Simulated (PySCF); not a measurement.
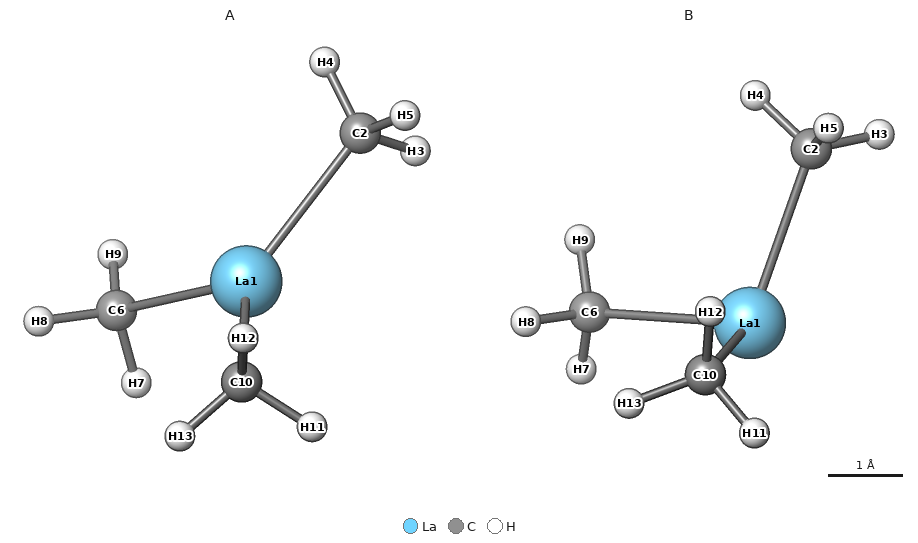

Two geometries of C₃H₉La, drawn at one scale. One is the start of a relaxation, the other its converged end. The picture is a ball-and-stick view, seen from a free direction.

Theory: PySCF 2.14.0, RKS B3LYP, La lcecp-1-SVP with ECP46, C def2-SVP, H def2-SVP; non-relativistic Hamiltonian with scalar-relativistic core potentials; density fitting. Set-up: symmetry kept (C3).

**Which one is relaxed?**

Structure B is the relaxed one. The start is a saddle point found before, displaced along its imaginary mode. The atom that moves furthest after the best rigid fit is La1 (0.92 Å). Largest moves by element: La 0.92 Å, H 0.60 Å, C 0.24 Å. Near-neighbour distances that change, for instance: La1–C10 2.540 → 2.509 Å, C10–H11 1.131 → 1.110 Å, C10–H13 1.118 → 1.108 Å. Bond angles that change, for instance: C2–La1–C6 119.7° → 105.7°, La1–C10–H11 106.3° → 113.5°, La1–C10–H12 115.8° → 111.1°. The energy falls by 22.3 kJ/mol in 21 geometry steps. Largest force component: 0.43 eV/Å at the start, 0.0069 eV/Å at the end.

Timing: the PySCF run behind this (13 atoms in its input) took 1.8 min of wall time on 2 threads of AMD EPYC 9R45 (Zen 5). The host was shared, so the time is rough.
